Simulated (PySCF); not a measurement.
Excited-state calculation of GaF

The run: excited-state calculation of GaF. Method and program: TDDFT CAM-B3LYP/def2-TZVPD, vertical, gas phase, core orbitals frozen in the response (PySCF 2.14.0).

The geometry comes from this level: PBE0-D3(BJ)/def2-TZVPD.

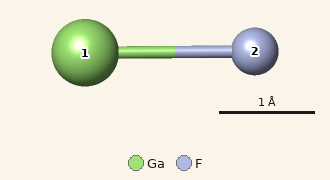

The structure (ball-and-stick view, seen on its broad side; atoms are numbered from 1 in the order of the input). Sticks mark near contacts. Bond lengths as drawn: F–Ga 1.79 Å.

## Results in brief

```csv
quantity,value
outcome,converged
total energy,−2024.899393 hartree
HOMO,−9.24 eV
LUMO,−0.55 eV
dipole moment,2.42 D
mean polarisability,32.85 a.u.
lowest singlet excitation,5.75 eV
hardware,"1 CPU thread, shared host"
wall time,2.4 s
peak memory,0.42 GiB
```

Spin–orbit coupling is left out, which matters for the heavy atoms.

## The input
```
{"job": {"kind": "uv", "xc": "CAM-B3LYP", "basis": "def2-TZVPD", "nstates": 6, "ntriplets": 2}, "charge": 0, "multiplicity": 1, "parts": [{"atoms": "0-0", "charge": 1, "multiplicity": 1}, {"atoms": "1-1", "charge": -1, "multiplicity": 1}]}
Ga     0.534299     0.603503     1.932336
F      0.246363    -0.234347     0.378881
```

The first line tells a small driver script what to run in PySCF; the rest is the geometry in Å.

Launched with:
```bash
OMP_NUM_THREADS=1 python <driver script> task.json out
```

## Output
```
coarse grid: 12720 points
cycle   1  E = -2024.7771507354  dE = -5.448e-01  |g| = 9.460e-01  |ddm| = 9.575e-01
cycle   2  E = -2024.4670077152  dE =  3.101e-01  |g| = 1.753e+00  |ddm| = 1.160e+00
cycle   3  E = -2024.8958639458  dE = -4.289e-01  |g| = 1.843e-01  |ddm| = 7.281e-01
cycle   4  E = -2024.8991551501  dE = -3.291e-03  |g| = 5.573e-02  |ddm| = 1.002e-01
cycle   5  E = -2024.8994834017  dE = -3.283e-04  |g| = 5.163e-03  |ddm| = 2.637e-02
cycle   6  E = -2024.8994917829  dE = -8.381e-06  |g| = 1.090e-03  |ddm| = 8.094e-03
final grid: 24896 points
cycle   7  E = -2024.8993928595  dE = -1.461e-07  |g| = 1.568e-03  |ddm| = 2.436e-03
cycle   8  E = -2024.8993923722  dE =  4.873e-07  |g| = 2.489e-03  |ddm| = 1.507e-03
cycle   9  E = -2024.8993932237  dE = -8.515e-07  |g| = 3.811e-05  |ddm| = 9.177e-04
cycle  10  E = -2024.8993932248  dE = -1.114e-09  |g| = 2.588e-05  |ddm| = 1.479e-04
cycle  11  E = -2024.8993932249  dE = -1.032e-10  |g| = 6.418e-06  |ddm| = 2.962e-05
```

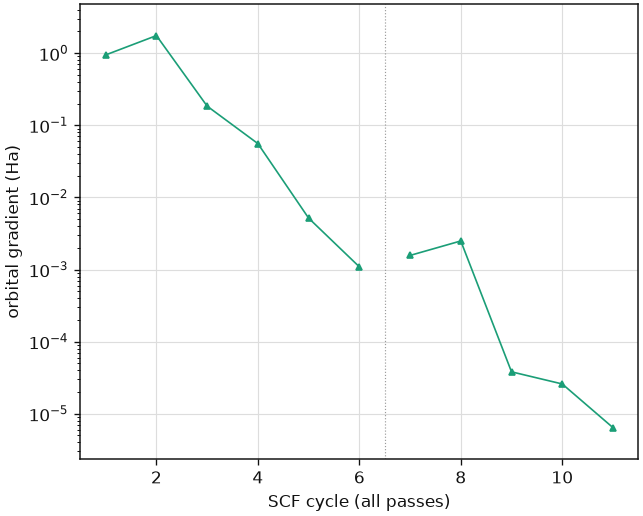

Convergence of the self-consistent field: orbital gradient against the SCF cycle. The dotted line marks the change from a coarse to the final integration grid. The first 6 cycles use a coarse grid, the final grid takes over at cycle 7, and the field converges after 11 cycles in all.

```
converged SCF energy = -2024.8993932249

Static polarisability (au): isotropic 32.855, principal 31.938 31.938 34.688

Singlet excitations
state   eV       nm        f      main configurations
  1   5.7531    215.5   0.26041   H->L 0.95
  2   5.7531    215.5   0.26041   H->L+1 0.95
  3   7.4682    166.0   0.38839   H->L+2 0.61, H->L+3 0.29
  4   7.7209    160.6   0.00000   H-1->L 0.48, H-2->L+1 0.48
  5   7.8063    158.8   0.00000   H-1->L+1 0.49, H-2->L 0.49
  6   7.8063    158.8   0.00000   H-2->L+1 0.49, H-1->L 0.48

Triplet excitations (Tamm-Dancoff, eV): 3.9717 3.9717
```

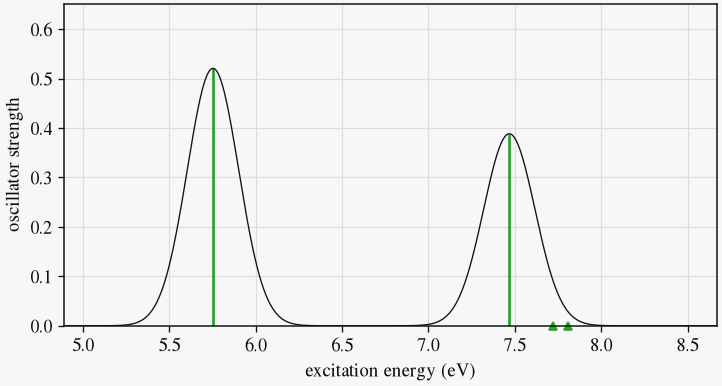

Computed excitations as sticks (degenerate states added up, dark ones marked on the axis), with a Gaussian envelope of 0.35 eV full width at half maximum, scaled to the tallest. Of the 6 states the lowest lies at 5.75 eV (f = 0.260); the strongest line is at 5.75 eV, or 216 nm (f = 0.521, summed over 2 states that lie within 0.004 eV).

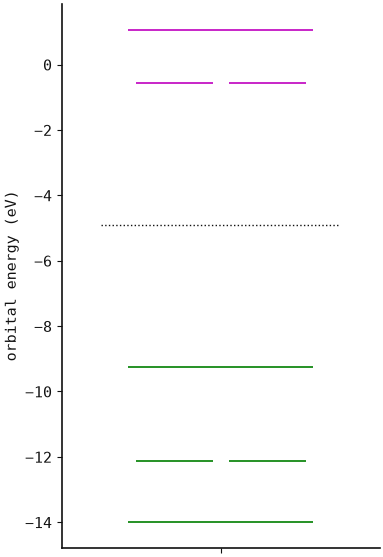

Orbital energies near the frontier; the dotted line parts filled from empty levels, and levels within 0.02 eV of each other stand side by side. Highest filled −9.24 eV, lowest empty −0.55 eV, 8.69 eV apart.

Hardware: one thread of Arm Neoverse V2. The machine was shared with other jobs.
